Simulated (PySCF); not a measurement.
Input

```
{"job": {"kind": "nmr", "xc": "PBE0", "basis": "pcSseg-1"}, "charge": 0, "multiplicity": 1}
C      1.994446     0.022328     0.056227
O      0.789072    -0.502083    -0.475087
C     -0.394836    -0.026038    -0.034556
C     -0.634903     0.919431     0.875855
F      0.285434     1.602785     1.552372
F     -1.841856     1.319113     1.242274
C     -1.520060    -0.750865    -0.754898
F     -1.453379    -2.067553    -0.532092
F     -1.426491    -0.574720    -2.076977
F     -2.738980    -0.357276    -0.395459
H      2.784097    -0.522163    -0.456378
H      2.088891     1.090140    -0.150680
H      2.064177    -0.152613     1.131672
```

Launched as:

```sh
OMP_NUM_THREADS=1 python probes_run.py task.json out
```

Geometry: GFN2-xTB.

Method: PBE0/pcSseg-1, SCF density, gas phase, non-relativistic in PySCF.

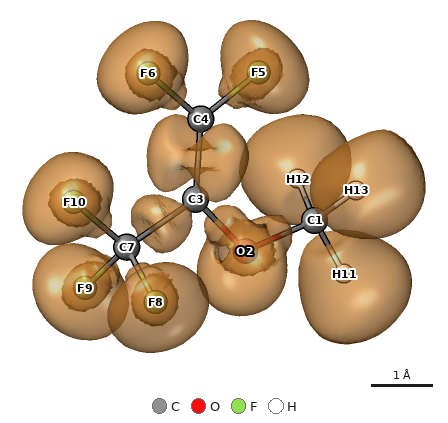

C4H3F5O (SMILES COC(=C(F)F)C(F)(F)F). Isosurface of the electron localisation function at 0.75 (orange), seen at a tilt. Core shells and regions of very low density are left out.

> Describe the localisation domains.

At this value the surface marks out two regions between bonded C–C atoms (shared pairs), three regions around hydrogen nuclei, five regions on F in which the atom's valence shell and bonds are merged and one region on O in which the atom's valence shell and bonds are merged.

Values along some short contacts:
C–F (1.32 Å): the ELF peaks at about 0.85 between the atoms, as expected for a shared but strongly polarised pair. C–C (1.33 Å): the ELF peaks at about 0.90 between the atoms (a short, multiple covalent bond).

The PBE0/pcSseg-1 NMR shielding run behind this (13 atoms in its input) needed 64 s (wall time) on one thread of Arm Neoverse N1, with a peak memory of 0.81 GiB. The host was shared with other jobs, which can slow a run.
